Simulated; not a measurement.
**Stack of 1T-CaCl2 under WGe2As4, shifted by two thirds of the diagonal in a perpendicular field**

What dipole does a perpendicular field induce in the stack of 1T-CaCl2 under WGe2As4, shifted by two thirds of the diagonal, and does the gap follow? A positive field points along +c.

Main program and level: unnamed code; plane-wave DFT, PBE-D3(BJ), built-in PAW.

### Step 1. Starting point

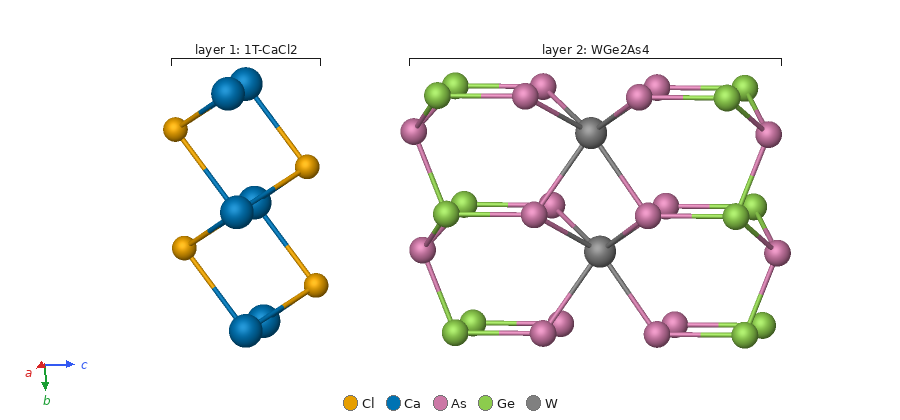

The starting structure, seen from the side, with the c axis across the page (chlorine orange, calcium blue, arsenic pink, germanium green, tungsten grey). 1×2×1 cells are drawn. Some periodic images of atoms are drawn too.

The cell holds 10 atoms: 2 Cl, 1 Ca, 4 As, 2 Ge and 1 W. Its edges and angles: a = 3.746 Å, b = 3.746 Å, c = 62.376 Å, α = 90.0°, β = 90.0°, γ = 120.0°. Regions: layer 1: 1T-CaCl2, 3 atoms (2 Cl and 1 Ca); layer 2: WGe2As4, 7 atoms (4 As, 2 Ge and 1 W). Vacuum lies along c.

### Step 2. Relaxing the slab

The starting cell is a guess, so the in-plane lattice and the atoms are relaxed first, with the slab cut off from its images along the normal.

Input file input.yaml:

```yaml
crystal:
  lattice:
    - [3.746226, 0.0, 0.0]
    - [-1.873113, 3.2443268843, 0.0]
    - [0.0, 0.0, 62.3757859674]
  atoms:
    - { symbol: Cl, position: [0.6666666667, 0.3333333333, 0.3743439804] }
    - { symbol: Ca, position: [0.0, 0.0, 0.4003742268] }
    - { symbol: Cl, position: [0.3333333333, 0.6666666667, 0.4264044733] }
    - { symbol: As, position: [0.6666666667, 0.3333333333, 0.4753016527] }
    - { symbol: Ge, position: [0.0, 0.0, 0.4891371281] }
    - { symbol: As, position: [0.0, 0.0, 0.5263310482] }
    - { symbol: W, position: [0.6666666667, 0.3333333333, 0.5504788362] }
    - { symbol: As, position: [0.0, 0.0, 0.5746266242] }
    - { symbol: Ge, position: [0.0, 0.0, 0.6118205443] }
    - { symbol: As, position: [0.6666666667, 0.3333333333, 0.6256560196] }
  periodic: [true, true, false]
kpoints:
  mp_grid: { grid: [12, 12, 1] }
hamiltonian:
  xc: pbe
  dispersion: d3bj
scf:
  occupations: { method: fermi_dirac, width: 0.05 }
  convergence: { dr2_threshold: 1.0e-09 }
relax:
  f_tol: 0.004
  max_steps: 90
  cell: {}
output:
  write_potential: true
  write_density: true
  volumetric_format: npy
```

Run with:

```bash
dft run input.yaml --threads 4 --pin off --max-ram 12288MiB --backend cpu --events-out ev --progress --plain --runs-dir out
```

Numbers of over 12 decimals in the logs are rounded to 6 here.

What it wrote:

```text
Warning: relax.cell: scf.convergence.dr2_threshold = 1e-9 eV is looser than the 1.51688447503e-10 eV advised for a relaxation that steers and ends on the stress (1e-10 eV for each atom of the cell: 10, times the square of relax.cell.stress_2d_tol = 0.05 N/m over 25.7 Å (the atoms' height at the walk's start and 5 Å past either face), 1.947e-2 GPa, over a crystal's default 0.05). What an SCF threshold leaves in a stress goes as its square root, and in the free energy as the threshold itself, and one threshold admits the most on a small cell: [figures from the program's tests cut] Set scf.convergence.dr2_threshold to 1.51688447503e-10 eV or tighter. [rest of the remark cut]
Engine: dft, x86_64-unknown-linux-gnu
Pseudopotentials: kind: paw
Pseudopotential: Cl, paw, valence charge 7, recommended cutoff 420 eV (normal), Cl.paw
Pseudopotential: Ca, paw, valence charge 10, recommended cutoff 420 eV (normal), Ca.paw
Pseudopotential: As, paw, valence charge 15, recommended cutoff 420 eV (normal), As.paw
Pseudopotential: Ge, paw, valence charge 14, recommended cutoff 420 eV (normal), Ge.paw
Pseudopotential: W, paw, valence charge 14, recommended cutoff 420 eV (normal), W.paw
Functional definition: PBE
  parameter kappa = 0.804
  parameter beta = 0.066725
  exchange = pbe_x(kappa = kappa, mu = beta*pi^2/3)
  correlation = pbe_c(beta = beta)
Crystal: 10 atoms, lattice volume = 758.114 Å³
Basis set: ecut = 420 eV, 14849 PW (Γ), exchange–correlation on 54×54×864 points (8 copies of the dense FFT grid, shifted against one another)
Bands: 76, of which v1, the nominal top of the filled ones, is band 63 counted from 1 (62 counted from 0)
Symmetry: 6 space group operations
Space group: P3m1 (ITA 156), of the structure as read, at distance tolerance 9.1e-5 Å
k-points: 19 of 144 (time reversal used)
Non-local potential: Cl, projectors of the file, l = 0: 2, l = 1: 2, l = 2: 2
Non-local potential: Ca, projectors of the file, l = 0: 3, l = 1: 2, l = 2: 2
Non-local potential: As, projectors of the file, l = 0: 2, l = 1: 2, l = 2: 3, l = 3: 1
Non-local potential: Ge, projectors of the file, l = 0: 2, l = 1: 2, l = 2: 3, l = 3: 1
Non-local potential: W, projectors of the file, l = 0: 3, l = 1: 2, l = 2: 2, l = 3: 1
PAW form: soft (Blöchl's): semilocal exchange-correlation on the pseudo side does not see the compensation charge
PAW one-centre angular grid: Cl, 110 points (default); XC on 64 Gauss nodes
PAW one-centre angular grid: Ca, 110 points (default); XC on 64 Gauss nodes
PAW one-centre angular grid: As, 590 points (default); XC on 64 Gauss nodes
PAW one-centre angular grid: Ge, 590 points (default); XC on 64 Gauss nodes
PAW one-centre angular grid: W, 590 points (default); XC on 64 Gauss nodes
Initial density: superposition of atomic densities (neutral atoms: chi_scale 0, normalization atom), corrected by the library's trained network
Initial wavefunctions: pseudopotential atomic-orbital guess
Functional: x = pbe(κ = 0.804, μ = 0.219515), c = pbe(β = 0.066725)
SCF iter   1: F=—  HF=-42384.023617 eV  |F-HF|=—  |Δ(HF+E_count)|=         —  Δρ=2.96e-3  dr2=9.14e-1  ethr=1.77e-3  ⟨swp⟩=18.2  Hψ=9863  notcnv=0  defer=35
preconditioner: auto → LDOS  [insulator: Δε(μ)=0.347 eV  Ē_g=9.099 eV  σ=0.050 eV  W_gap=0.93  n_scr=106 (ndim 8)  ℏωp=9.5 eV  f_vac=0.696  D(μ)=0.07/eV (n_scr^D=2)  ε∞_Penn≈2.1  β→1.0]
SCF iter   2: F=—  HF=-42385.842924 eV  |F-HF|=—  |Δ(HF+E_count)|=    1.82e0  Δρ=2.13e-2  dr2=1.67e2  ethr=7.26e-4  ⟨swp⟩=8.5  Hψ=3625  notcnv=0  defer=87  recentre
SCF iter   3: F=—  HF=-42383.995327 eV  |F-HF|=—  |Δ(HF+E_count)|=    1.85e0  Δρ=2.22e-3  dr2=6.09e-1  ethr=7.26e-4  ⟨swp⟩=5.0  Hψ=2807  notcnv=0  defer=71
SCF iter   4: F=—  HF=-42383.961888 eV  |F-HF|=—  |Δ(HF+E_count)|=   3.34e-2  Δρ=1.37e-3  dr2=2.51e-1  ethr=4.83e-4  ⟨swp⟩=2.7  Hψ=2161  notcnv=0  defer=99
SCF iter   5: F=—  HF=-42383.944322 eV  |F-HF|=—  |Δ(HF+E_count)|=   1.76e-2  Δρ=6.02e-4  dr2=8.84e-2  ethr=1.99e-4  ⟨swp⟩=3.0  Hψ=2128  notcnv=0  defer=97
SCF iter   6: F=—  HF=-42383.939694 eV  |F-HF|=—  |Δ(HF+E_count)|=   4.63e-3  Δρ=3.81e-4  dr2=6.35e-2  ethr=7.02e-5  ⟨swp⟩=1.9  Hψ=1588  notcnv=0  defer=95
SCF iter   7: F=—  HF=-42383.937347 eV  |F-HF|=—  |Δ(HF+E_count)|=   2.35e-3  Δρ=3.66e-4  dr2=4.90e-2  ethr=5.04e-5  ⟨swp⟩=1.8  Hψ=1631  notcnv=0  defer=95
SCF iter   8: F=—  HF=-42383.935756 eV  |F-HF|=—  |Δ(HF+E_count)|=   1.59e-3  Δρ=2.90e-4  dr2=4.10e-2  ethr=3.89e-5  ⟨swp⟩=2.0  Hψ=1728  notcnv=0  defer=91
SCF iter   9: F=—  HF=-42383.932641 eV  |F-HF|=—  |Δ(HF+E_count)|=   3.12e-3  Δρ=2.62e-4  dr2=2.63e-2  ethr=3.25e-5  ⟨swp⟩=2.0  Hψ=1619  notcnv=0  defer=91
SCF iter  10: F=—  HF=-42383.930996 eV  |F-HF|=—  |Δ(HF+E_count)|=   1.65e-3  Δρ=2.14e-4  dr2=1.57e-2  ethr=2.09e-5  ⟨swp⟩=1.8  Hψ=1545  notcnv=0  defer=91
SCF iter  11: F=—  HF=-42383.928251 eV  |F-HF|=—  |Δ(HF+E_count)|=   2.74e-3  Δρ=2.30e-4  dr2=1.26e-3  ethr=1.25e-5  ⟨swp⟩=3.3  Hψ=2260  notcnv=0  defer=84
SCF iter  12: F=—  HF=-42383.927827 eV  |F-HF|=—  |Δ(HF+E_count)|=   4.24e-4  Δρ=5.42e-5  dr2=6.04e-5  ethr=9.96e-7  ⟨swp⟩=3.2  Hψ=2448  notcnv=0  defer=76
SCF iter  13: F=—  HF=-42383.927783 eV  |F-HF|=—  |Δ(HF+E_count)|=   4.42e-5  Δρ=2.60e-5  dr2=7.03e-6  ethr=4.80e-8  ⟨swp⟩=3.0  Hψ=2398  notcnv=0  defer=76
SCF iter  14: F=—  HF=-42383.928051 eV  |F-HF|=—  |Δ(HF+E_count)|=   2.68e-4  Δρ=1.29e-5  dr2=4.46e-6  ethr=5.58e-9  ⟨swp⟩=3.0  Hψ=2396  notcnv=0  defer=77
SCF iter  15: F=—  HF=-42383.928051 eV  |F-HF|=—  |Δ(HF+E_count)|=   3.35e-7  Δρ=7.70e-6  dr2=6.85e-7  ethr=3.54e-9  ⟨swp⟩=2.9  Hψ=1958  notcnv=0  defer=77
SCF iter  16: F=—  HF=-42383.928051 eV  |F-HF|=—  |Δ(HF+E_count)|=   4.21e-7  Δρ=3.21e-6  dr2=6.61e-8  ethr=5.44e-10  ⟨swp⟩=2.9  Hψ=2099  notcnv=0  defer=77
SCF iter  17: F=—  HF=-42383.928052 eV  |F-HF|=—  |Δ(HF+E_count)|=   1.54e-7  Δρ=7.61e-7  dr2=5.40e-9  ethr=5.24e-11  ⟨swp⟩=3.1  Hψ=2513  notcnv=0  defer=77
SCF iter  18: F=-42383.928052 eV  HF=-42383.928052 eV  |F-HF|=1.16e-9  |Δ(HF+E_count)|=   1.50e-8  Δρ=2.39e-7  dr2=7.34e-10  ethr=1.00e-12  ⟨swp⟩=9.8  Hψ=11420  notcnv=0
[...]
relax step   6: F+E_penalty+E_count = -42384.95528260 eV  Δ(F+E_penalty+E_count) = -4.571e-4 eV  max|allowed force component| = 6.405e-3 eV/Å  Δτ_max = 0.0196 Å  P = -0.023 N/m  Ω = 740.836 Å³  energy of the carried Pulay correction = +7.095e-4 eV  fix = [c, alpha, beta]  reactions: c -0.000 N/m  (9 SCF iters, accepted)
[...]
relax step   7: F+E_penalty+E_count = -42384.95528785 eV  Δ(F+E_penalty+E_count) = -5.247e-6 eV  max|allowed force component| = 7.632e-3 eV/Å  Δτ_max = 0.0017 Å  P = +0.005 N/m  Ω = 740.815 Å³  energy of the carried Pulay correction = +7.103e-4 eV  fix = [c, alpha, beta]  reactions: c +0.000 N/m  (7 SCF iters, accepted)
[...]
relax step   8: F+E_penalty+E_count = -42384.95529446 eV  Δ(F+E_penalty+E_count) = -6.612e-6 eV  max|allowed force component| = 6.789e-4 eV/Å  Δτ_max = 0.0018 Å  P = -0.001 N/m  Ω = 740.790 Å³  energy of the carried Pulay correction = +7.114e-4 eV  fix = [c, alpha, beta]  reactions: c -0.000 N/m  (8 SCF iters, accepted)
Basis set: ecut = 420 eV, 14549 PW (Γ), exchange–correlation on 50×50×864 points (8 copies of the dense FFT grid, shifted against one another)
Initial wavefunctions: pseudopotential atomic-orbital guess (no wavefunctions were taken with the density)
iter 1 solved again at ethr=5.72e-6 eV; its pass at ethr=3.10e-3 eV (dr2=7.21e-3 eV) is discarded
SCF iter   1: F=—  HF=-42384.954477 eV  |F-HF|=—  |Δ(HF+E_count)|=         —  Δρ=1.29e-5  dr2=3.91e-7  ethr=5.72e-6  ⟨swp⟩=5.8  Hψ=14414  notcnv=0  defer=1
eigensolver tolerance schedule: the retry pair's looser diagonalisation over-reported the residual by 18436.82 of it (diagonalisation noise at an unbounded share of the residual, at the tolerance the schedule requests for it); recorded, not acted on — ethr = c·dr2/N_el stays at c = 1.0e-1
preconditioner: auto → LDOS  [insulator: Δε(μ)=0.421 eV  Ē_g=9.028 eV  σ=0.050 eV  W_gap=0.97  n_scr=106 (ndim 8)  ℏωp=9.6 eV  f_vac=0.685  D(μ)=0.04/eV (n_scr^D=2)  ε∞_Penn≈2.1  β→1.0]
SCF iter   2: F=—  HF=-42384.954646 eV  |F-HF|=—  |Δ(HF+E_count)|=   1.69e-4  Δρ=1.17e-5  dr2=1.57e-6  ethr=3.10e-10  ⟨swp⟩=6.4  Hψ=5885  notcnv=0  defer=1
SCF iter   3: F=—  HF=-42384.954646 eV  |F-HF|=—  |Δ(HF+E_count)|=   5.15e-7  Δρ=4.91e-6  dr2=5.51e-7  ethr=3.10e-10  ⟨swp⟩=3.5  Hψ=2931  notcnv=0  defer=1
SCF iter   4: F=—  HF=-42384.954646 eV  |F-HF|=—  |Δ(HF+E_count)|=   8.40e-8  Δρ=1.49e-6  dr2=3.51e-8  ethr=3.10e-10  ⟨swp⟩=3.0  Hψ=2209  notcnv=0  defer=1
SCF iter   5: F=—  HF=-42384.954646 eV  |F-HF|=—  |Δ(HF+E_count)|=   3.40e-9  Δρ=6.33e-7  dr2=1.88e-8  ethr=2.78e-11  ⟨swp⟩=3.1  Hψ=2646  notcnv=0  defer=1
SCF iter   6: F=—  HF=-42384.954646 eV  |F-HF|=—  |Δ(HF+E_count)|=   1.47e-9  Δρ=3.00e-7  dr2=4.73e-9  ethr=1.50e-11  ⟨swp⟩=2.4  Hψ=1790  notcnv=0  defer=1
SCF iter   7: F=-42384.954646 eV  HF=-42384.954646 eV  |F-HF|=8.00e-11  |Δ(HF+E_count)|=  2.18e-10  Δρ=1.47e-7  dr2=7.15e-10  ethr=1.00e-12  ⟨swp⟩=17.5  Hψ=11310  notcnv=0
SCF 9 converged in 7 iterations: F = -42384.954646 eV  dr2 = 7.15e-10
relax step   9: F+E_penalty+E_count = -42384.95464575 eV  Δ(F+E_penalty+E_count) = +6.487e-4 eV  max|allowed force component| = 6.393e-4 eV/Å  Δτ_max = 0.0000 Å  P = -0.005 N/m  Ω = 740.790 Å³  fix = [c, alpha, beta]  reactions: c -0.000 N/m  stress off target by 4.79e-3 N/m on what of the cell is left free  SCF on the basis re-selected at this cell (its energy is not comparable with the rows above)  (7 SCF iters)
basis re-selected at this cell: Δ(F+E_penalty+E_count) = +6.487e-4 eV, ΔP = -0.004 N/m vs the last step (what re-selecting the basis moved, of the pressure what is left beyond the Pulay correction that the steps carried, after the strain that the cell walked since its last selection, with what the two solves' SCF thresholds leave and, on support functions, any second-order correction that the steps lacked; it is no measure of the basis error at this ecutwfc). The dense FFT grid was sized anew with the basis: this SCF ran on 25×25×432 points, the steps before it on 27×27×432, so part of this shift can come from that change (see relax.cell in the input reference). [rest of the remark cut]
SCF converged after 7 iterations
Free energy (F): -42384.954646 eV
Harris-Foulkes:  -42384.954646 eV  (|F-HF|=8.00e-11)
Internal energy: -42384.953999 eV  (E = F + TS)
E sigma→0 (E₀):  -42384.954322 eV
Entropy (-TS):   -0.000647 eV (-0.065 meV/atom)
Fermi energy:    -4.545545 eV
--- Per-component energies (eV) ---
  E_band       = -3398.511928
  E_kinetic    = 1688.107616
  E_local      = -1207473.690436  (includes V_loc(G=0)·N_el)
  E_nonlocal   = -1721.489404
  E_hartree    = 602546.536852
  E_xc         = -1087.455776
  E_vxc        = -1101.624850  (∫ρ·V_xc dr)
  E_paw        = -22121.339123  (= ΣΔE_a)
  E_vpaw       = 117.102696  (= ΣTr[D̂ρ^β])
  E_aug_tail   = 0.000681  (compensation charges beyond the density's cutoff)
  E_ewald      = 585787.496686
  E_disp       = -3.121096  (pairwise vdW)
  E_smearing   = -0.000647  (= −TS)
  E_closure    = 0.000000  (closes the sum)
  Σ components = -42384.954646   (vs F -42384.954646, Δ=0.00e0)
--- Forces (eV/Å), atoms counted from 1 ---
  atom   1  Cl     0.00000000     0.00000000    -0.00024017
  atom   2  Ca     0.00000000    -0.00000000    -0.00056039
  atom   3  Cl     0.00000000    -0.00000000     0.00051832
  atom   4  As    -0.00000000    -0.00000000     0.00063970
  atom   5  Ge     0.00000000    -0.00000000    -0.00040455
  atom   6  As     0.00000000    -0.00000000    -0.00029736
  atom   7  W      0.00000000    -0.00000000     0.00005958
  atom   8  As     0.00000000    -0.00000000     0.00018493
  atom   9  Ge    -0.00000000    -0.00000000    -0.00000079
  atom  10  As    -0.00000000    -0.00000000     0.00010461
  max |Σ_I F_I| component: 3.88e-6 eV/Å
--- 2D stress c σ (N/m, compression-positive) ---
       -0.004786       0.000000       0.000000
        0.000000      -0.004786      -0.000000
        0.000000      -0.000000      -0.000000
  P = ½ c Tr σ = -0.0048 N/m
--- Band table (eV; the first three rows and the last of 19) ---
  k-point 0: bands = [... 59 lower, -5.2268, -5.1666, -5.1666, -4.7705, -3.0358, -2.9894, -2.0244, -2.0168, ... 9 higher]
  k-point 1: bands = [... 59 lower, -5.5421, -5.4145, -5.3472, -4.7752, -2.6046, -2.5408, -2.1126, -2.0071, ... 9 higher]
  k-point 2: bands = [... 59 lower, -5.8320, -5.7518, -5.6217, -4.9823, -2.8596, -2.8064, -2.2766, -2.1602, ... 9 higher]
  k-point 18: bands = [... 59 lower, -7.3323, -6.5348, -5.8042, -4.9156, -4.3493, -3.9821, -2.9352, -2.7583, ... 9 higher]
  the weakly bound empty levels are not read free of the cell's end (no_gap_told)
--- Relaxed structure (8 steps of the walk, 8 accepted, 1 SCFs on fresh bases) ---
  F+E_penalty+E_count = -42384.95464575 eV   max|allowed force component| = 6.393e-4 eV/Å   (the final SCF, on the basis selected at the relaxed cell)
  cell:  # Å, volume = 740.7896 Å³
    - [3.703174, 0, 0]
    - [-1.851587, 3.207043, 0]
    - [0, 0, 62.3757859674]
  atoms:
    - { symbol: Cl, position: [0.666667, 0.333333, 0.370318] }
    - { symbol: Ca, position: [-2.3794448189223552e-17, -1.0581462215120224e-17, 0.395905] }
    - { symbol: Cl, position: [0.333333, 0.666667, 0.421399] }
    - { symbol: As, position: [0.666667, 0.333333, 0.471625] }
    - { symbol: Ge, position: [-2.182181896266403e-17, -6.636203762001184e-18, 0.490213] }
    - { symbol: As, position: [-2.11710187396206e-17, -5.334603315914317e-18, 0.529236] }
    - { symbol: W, position: [0.666667, 0.333333, 0.552392] }
    - { symbol: As, position: [-2.1875822064881277e-17, -6.744209966435678e-18, 0.575550] }
    - { symbol: Ge, position: [-2.1217345083632115e-17, -5.427256003937349e-18, 0.614595] }
    - { symbol: As, position: [0.666667, 0.333333, 0.633242] }
```

It took 3.9 min on 4 threads of Intel Xeon Platinum 8375C at 2.90GHz (Ice Lake), shared host; peak memory 2 GiB; 15 min of CPU time.

Step by step:

| step | energy less that of the first step (eV) | largest force component (eV/Å) | volume (Å³) |
| --- | --- | --- | --- |
| 1 | 0.0000 | 2.6483 | 758.11 |
| 2 | -0.8141 | 1.4622 | 746.63 |
| 3 | -1.0094 | 0.1959 | 739.43 |
| 4 | -1.0249 | 0.1039 | 742.53 |
| 5 | -1.0268 | 0.0558 | 740.88 |
| 6 | -1.0272 | 0.0064 | 740.84 |
| 7 | -1.0272 | 0.0076 | 740.81 |
| 8 | -1.0272 | 0.0007 | 740.79 |
| 9* | -1.0266 | 0.0006 | 740.79 |

Relaxation steps marked * repeat the geometry before them on a plane-wave basis chosen anew for their cell, so energy and pressure can jump there.

The run keeps the 6 symmetry operations that it works with, so distortions that break them were not tested.

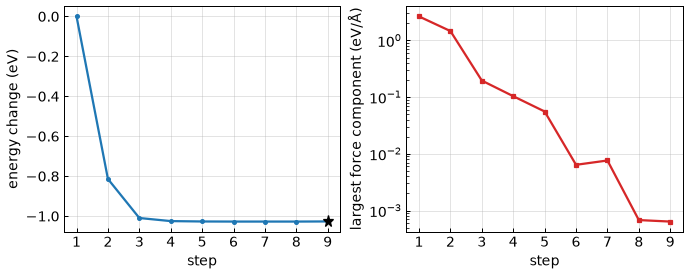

Energy and largest force along the relaxation. Stars mark steps on a basis chosen anew.

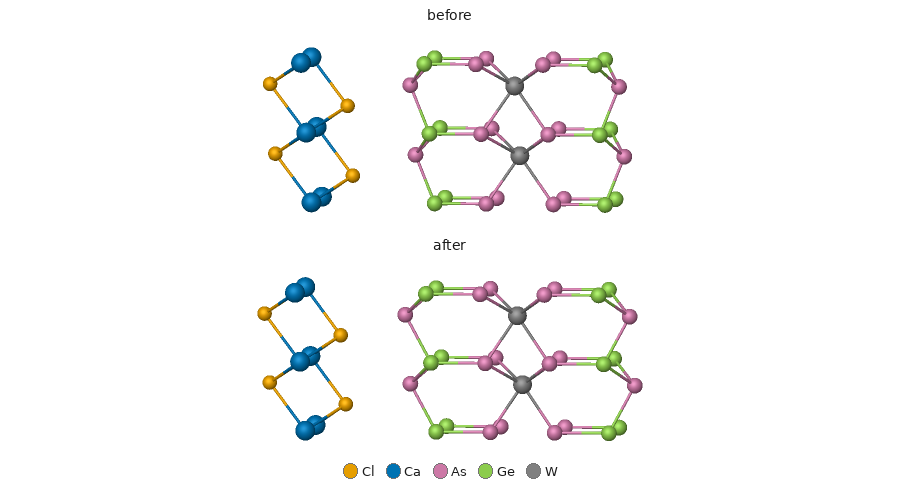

The structure before and after the relaxation, drawn at the same scale.

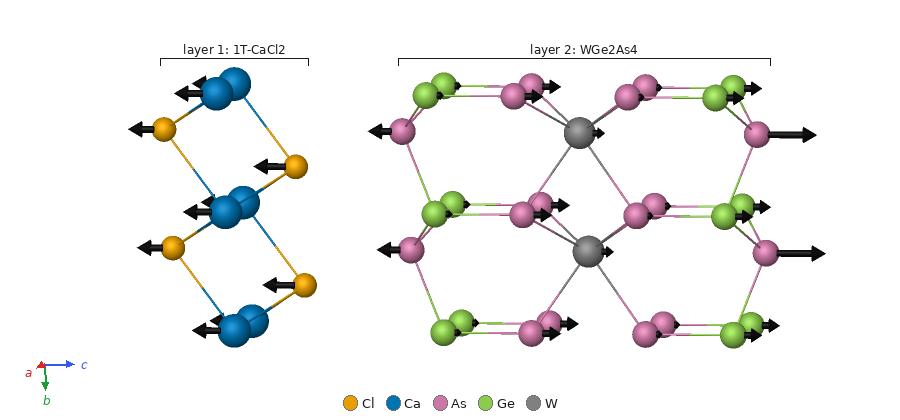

Displacements in the relaxation, exaggerated, measured against the changing cell; the longest in the cell stands for 0.47 Å. 1×2×1 cells are drawn. Some periodic images of atoms are drawn too.

| cell as run | before | after | change |
| --- | --- | --- | --- |
| a (Å) | 3.746 | 3.703 | -1.1 % |
| b (Å) | 3.746 | 3.703 | -1.1 % |

The atoms that moved most (Å, along periodic axes as changes of fractional coordinates times the final cell, across vacuum about the mean position):

| atom | dx | dy | dz | length |
| --- | --- | --- | --- | --- |
| As10 | 0.000 | 0.000 | 0.473 | 0.473 |
| Cl3 | 0.000 | 0.000 | -0.312 | 0.312 |
| Ca2 | 0.000 | 0.000 | -0.279 | 0.279 |
| Cl1 | 0.000 | 0.000 | -0.251 | 0.251 |
| As4 | 0.000 | 0.000 | -0.229 | 0.229 |
| As6 | 0.000 | 0.000 | 0.181 | 0.181 |
| Ge9 | 0.000 | 0.000 | 0.173 | 0.173 |
| W7 | 0.000 | 0.000 | 0.119 | 0.119 |

Final coordinates:

```cif
data_structure
_symmetry_space_group_name_H-M 'P 1'
_symmetry_Int_Tables_number 1
_cell_length_a 3.7032
_cell_length_b 3.7032
_cell_length_c 62.3758
_cell_angle_alpha 90.000
_cell_angle_beta 90.000
_cell_angle_gamma 120.000
_cell_volume 740.79
loop_
_atom_site_label
_atom_site_type_symbol
_atom_site_fract_x
_atom_site_fract_y
_atom_site_fract_z
_atom_site_occupancy
Cl1 Cl 0.66667 0.33333 0.37032 1
Ca2 Ca 0.00000 0.00000 0.39590 1
Cl3 Cl 0.33333 0.66667 0.42140 1
As4 As 0.66667 0.33333 0.47162 1
Ge5 Ge 0.00000 0.00000 0.49021 1
As6 As 0.00000 0.00000 0.52924 1
W7 W 0.66667 0.33333 0.55239 1
As8 As 0.00000 0.00000 0.57555 1
Ge9 Ge 0.00000 0.00000 0.61460 1
As10 As 0.66667 0.33333 0.63324 1
```

Numbers from this step:

* energy at zero smearing: -42384.9543 eV

The lattice constant a goes from 3.746 to 3.703 Å.

(Part 1 of 4 ends here.)

[Logs are printed without paths, hosts, clocks, repeated set-up lines and the standing remarks that a program may print on its own settings, such as how far it seeks lower states.]

[Hosts, paths, dates, database ids (printed as entryN), source tags and the programs' standing remarks are cut or masked in the printed files.]

[Maps of the electrostatic potential energy from the program leave out the sawtooth potential of an applied field or a dipole correction, so their vacuum need not be flat; planar profiles and work functions include it.]
